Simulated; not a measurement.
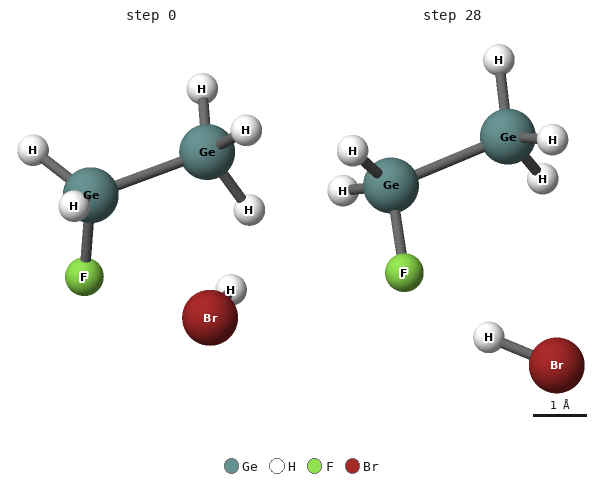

The structure of Ge$_{2}$H$_{6}$BrF before (left) and after (right) a relaxation, at one scale.

The picture is a ball-and-stick view, seen at a tilt.

The run was meant to prepare an end point of a later path (reaction) calculation, from a guessed geometry; whether the relaxed structure still is that end point isn't judged here.

All numbers below come from RHF/def2-SVP. Set-up: no spin polarisation; force threshold 0.03 eV/Å; at most 50 steps.

Describe what moved and what it gained.

Answer. Over 26 accepted moves (28 points after the start) the energy falls by 0.469 eV. The largest force component goes from 1.2 to 0.013 eV/Å. The line search rejected the trial steps at points 19, 20 of the run, counted from 0. The atom that moves furthest after the best rigid fit is an H atom (1.38 Å). By element the largest moves are H 1.38 Å, Br 1.35 Å, F 1.24 Å, Ge 0.30 Å. Near-neighbour distances that change, for instance: Br–H 1.490 → 1.413 Å, Ge–Ge 2.417 → 2.455 Å, F–Ge 1.740 → 1.754 Å, Ge–H 1.525 → 1.529 Å. Among the angles between lasting bonds that change: H–Ge–F 107.3° → 104.9°, Ge–Ge–H 112.2° → 114.4°. Among other motions, groups turn about Ge–Ge by about 65°.

Limits of the set-up: Hartree-Fock leaves out electron correlation.

Cost: the run behind this (10 atoms in its input) took 1.8 min on 4 threads of Arm Neoverse N1, with a peak memory of 0.43 GiB. Launch command: `dft run input.yaml --threads 4 --pin off --max-ram 5120MiB --backend cpu --events-out ev --progress --plain --runs-dir out`. The host was shared with other jobs. The program was a development build.
